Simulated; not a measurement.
# Single-point calculation, with input and output: Hf4S8Cl (part 1 of 3)

The run: single-point calculation of Hf4S8Cl (slab, 13 atoms in the cell). Method and program: DFT PBE+D3(BJ), scalar-relativistic, plane waves, PAW, PAW set soft_1, spin-polarised.

Figures and captions count atoms from 1; the log counts them from 0 in places.

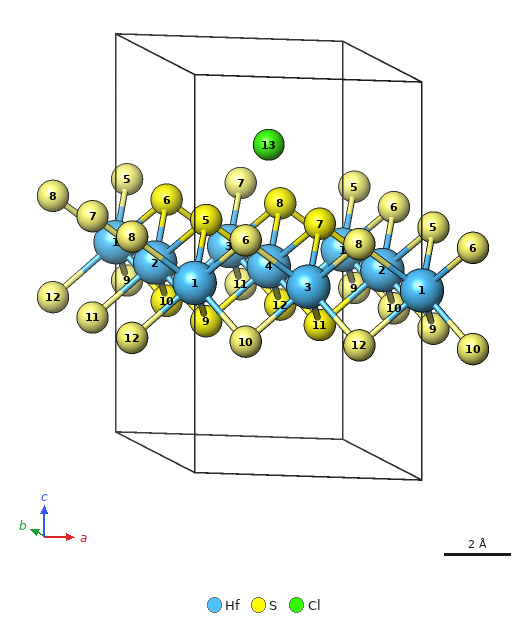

The input geometry (ball-and-stick view of the cell of the calculation, with the vacuum cut short, seen slightly off an axis; neighbours outside the cell are drawn fainter; atoms are numbered from 1 in the order of the input). An atom can appear more than once, as a periodic image.

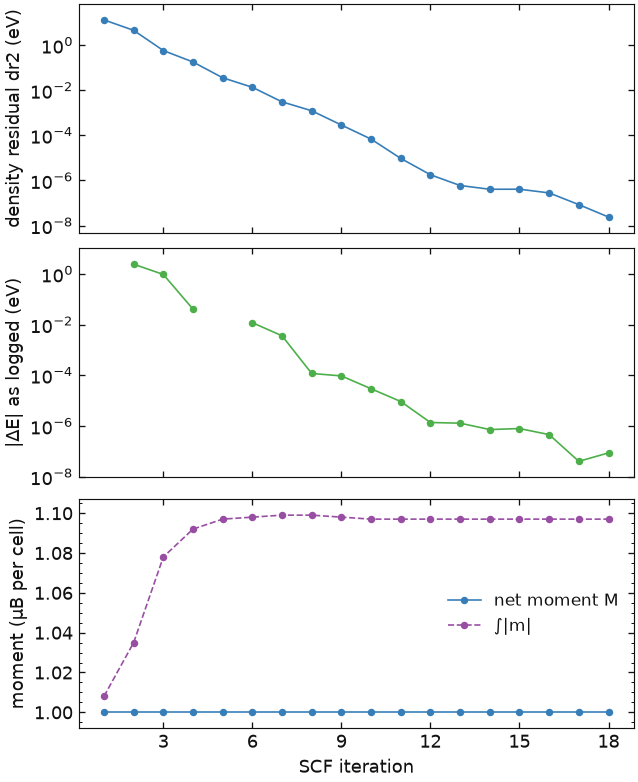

Convergence of the self-consistent field: density residual dr2, size of the energy change and magnetic moment against the SCF iteration. The residual falls almost steadily, with no more than small rises. The net moment stays at 1.0 μB per cell.

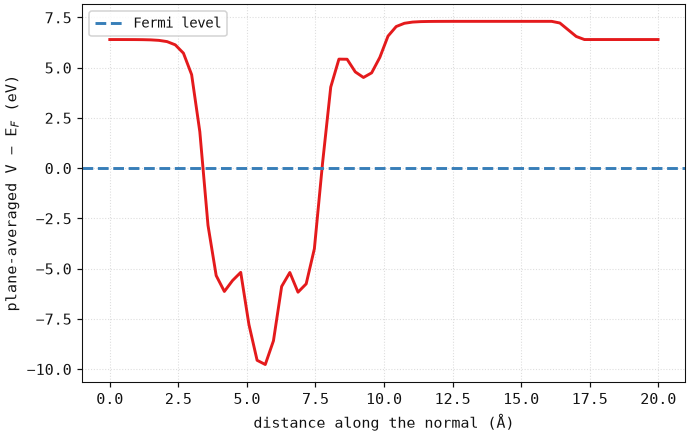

Plane average of the electrostatic potential energy of an electron across the cell, from the Fermi level. The vacuum level lies 7.31 eV above the Fermi level on the upper side and 6.40 eV on the lower.

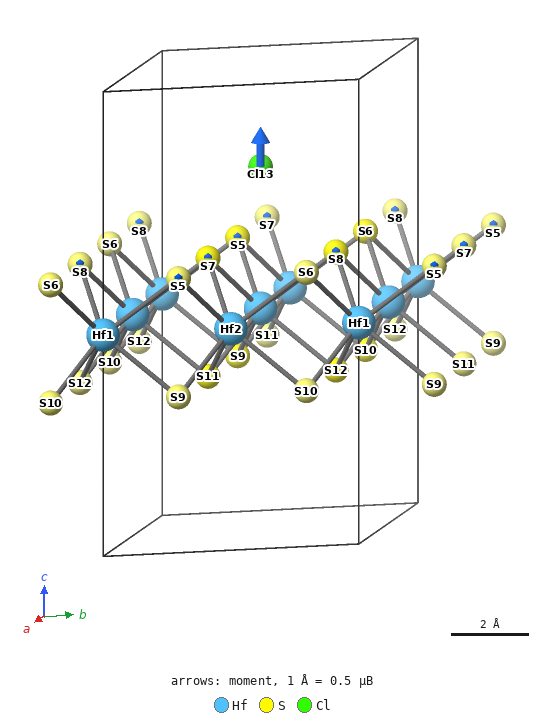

Magnetic moments of the sites as blue arrows (ball-and-stick view of the cell of the calculation, with the vacuum cut short, seen slightly off an axis; neighbours outside the cell are drawn fainter; atoms are numbered from 1 in the order of the input); small moments hardly show. The run is collinear, so the axis drawn is arbitrary. Site moments: Cl13 (0.53 μB); S5, S7, S8 (0.07 μB). They are counted near the atoms and needn't add up to the moment of the cell.

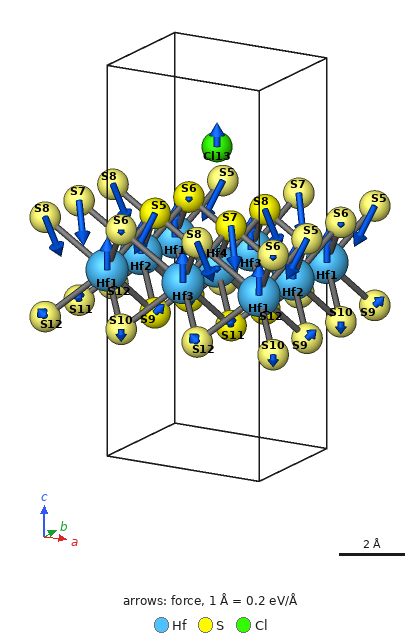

Forces on the atoms as blue arrows (ball-and-stick view of the cell of the calculation, with the vacuum cut short, seen slightly off an axis; neighbours outside the cell are drawn fainter; atoms are numbered from 1 in the order of the input). The largest act on S5, S7, S8 (0.30 eV/Å); Hf1, Hf2, Hf3 (0.21 eV/Å); Cl13 (0.16 eV/Å). The geometry is not a stationary point of this energy.

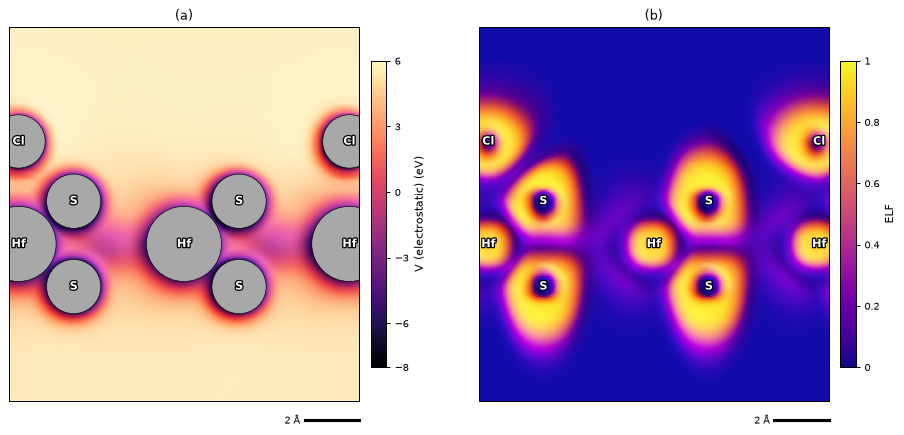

(a) electrostatic potential (local pseudopotential plus Hartree) felt by an electron; (b) electron localisation function on the (110) plane of the calculation cell, a cut from vacuum to vacuum. Grey discs, where drawn, cover atomic cores. Hf–S (2.56 Å): the ELF is about 0.45 at the midpoint; a polar contact without a shared pair, in a metal. The strong features right at Hf lie inside the PAW spheres (semicore, d or f shells) and say nothing about bonding. The fields are those of the smooth PAW valence density.

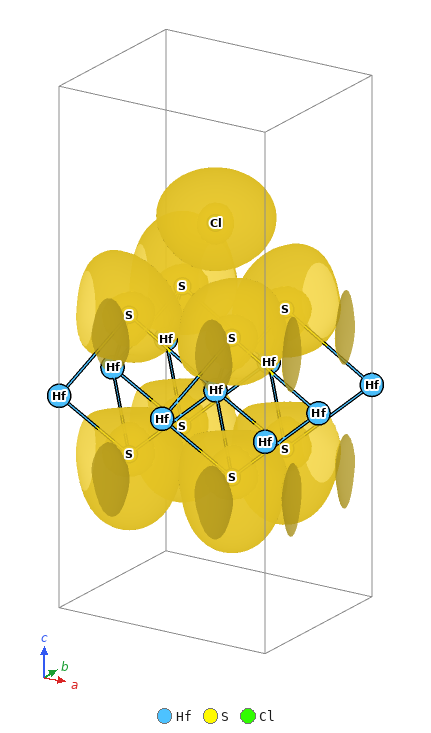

Isosurface of the ELF at 0.7 (yellow), seen slightly off an axis. Only the valence region is drawn (cores and ρ < 0.01 e/Å³ removed). Sticks mark near contacts. Profiles from the grid: Hf–S (2.56 Å): the ELF is about 0.45 at the midpoint (a polar contact without a shared pair, in a metal).

The input that produced these results follows, with the program's output.

Input file:
```yaml
crystal:
  lattice:
    - [7.0257866973, 0.0, 0.0]
    - [-3.5128933486, 6.0845097614, 0.0]
    - [0.0, 0.0, 20.1400029538]
  atoms:
    - { symbol: Hf, position: [0.0, 0.0, 0.2765640844] }
    - { symbol: Hf, position: [0.0, 0.5, 0.2765640844] }
    - { symbol: Hf, position: [0.5, 0.0, 0.2765640844] }
    - { symbol: Hf, position: [0.5, 0.5, 0.2765640844] }
    - { symbol: S, position: [0.1666666667, 0.3333333333, 0.3545184661] }
    - { symbol: S, position: [0.1666666667, 0.8333333333, 0.3545184661] }
    - { symbol: S, position: [0.6666666667, 0.3333333333, 0.3545184661] }
    - { symbol: S, position: [0.6666666667, 0.8333333333, 0.3545184661] }
    - { symbol: S, position: [0.1666666667, 0.3333333333, 0.1986097027] }
    - { symbol: S, position: [0.1666666667, 0.8333333333, 0.1986097027] }
    - { symbol: S, position: [0.6666666667, 0.3333333333, 0.1986097027] }
    - { symbol: S, position: [0.6666666667, 0.8333333333, 0.1986097027] }
    - { symbol: Cl, position: [0.5, 0.5, 0.4637538026], spin: 1.0 }
basis:
  ecutwfc: 420
kpoints:
  mp_grid: { grid: [6, 6, 1] }
hamiltonian:
  xc: pbe
  pseudopotentials: { kind: paw, paw: { folder: soft_1 } }
  dispersion: d3bj
scf:
  occupations: { method: gaussian, width: 0.05 }
output:
  forces: true
  eigenvalues: true
  populations: true
  write_density: true
  write_potential: true
  elf: true
  volumetric_format: npy
magnetization:
  spin_polarized: true
efield:
  axis: 3
  dipole_correction: true
  ramp_width: 0.04
```

Run as:
```bash
dft run input.yaml --threads 2 --pin off --max-ram 6144MiB --backend cpu --events-out ev --progress --plain --runs-dir out
```

The program's output:
```
Engine: dft, x86_64-unknown-linux-gnu
Pseudopotentials: kind: paw
Pseudopotential: Hf, paw, valence charge 26, recommended cutoff 420 eV (normal), [file]
Pseudopotential: S, paw, valence charge 6, recommended cutoff 420 eV (normal), [file]
Pseudopotential: Cl, paw, valence charge 7, recommended cutoff 420 eV (normal), [file]
Functional definition: PBE
  parameter kappa = 0.804
  parameter beta = 0.06672455060314922
  exchange = pbe_x(kappa = kappa, mu = beta*pi^2/3)
  correlation = pbe_c(beta = beta)
Crystal: 13 atoms, lattice volume = 860.954 Å³
Basis set: ecut = 420 eV, 16849 PW (Γ), exchange–correlation on 96×96×270 points (8 copies of the dense FFT grid, shifted against one another)
Bands: 96, of which v1, the nominal top of the filled ones, is band 80 counted from 1 (79 counted from 0)
Symmetry: 6 space group operations
k-points: 7 of 36 (time reversal used)
Non-local potential: Hf, projectors of the file, l = 0: 3, l = 1: 2, l = 2: 2, l = 3: 3
Non-local potential: S, projectors of the file, l = 0: 2, l = 1: 2, l = 2: 1
Non-local potential: Cl, projectors of the file, l = 0: 2, l = 1: 2, l = 2: 1
PAW form: soft (Blöchl's): semilocal exchange-correlation on the pseudo side does not see the compensation charge
PAW one-centre angular grid: Hf, 590 points (default); XC on 64 Gauss nodes
PAW one-centre angular grid: S, 110 points (default); XC on 64 Gauss nodes
PAW one-centre angular grid: Cl, 110 points (default); XC on 64 Gauss nodes
Initial density: superposition of atomic densities (neutral atoms: chi_scale 0, normalization atom)
Starting moments: Σ|m| = 1 μB on 1 of 13 sites
Initial wavefunctions: pseudopotential atomic-orbital guess
Functional: x = pbe(κ = 0.804, μ = 0.2195149727645171), c = pbe(β = 0.06672455060314922)
```

Time and hardware: the PBE+D3(BJ) single point behind this (13 atoms in its input) took 57 s of wall time on 2 threads of Intel Xeon 6975P-C (Granite Rapids), with a peak memory of 1.8 GiB. The host was shared, and the program was a development build.
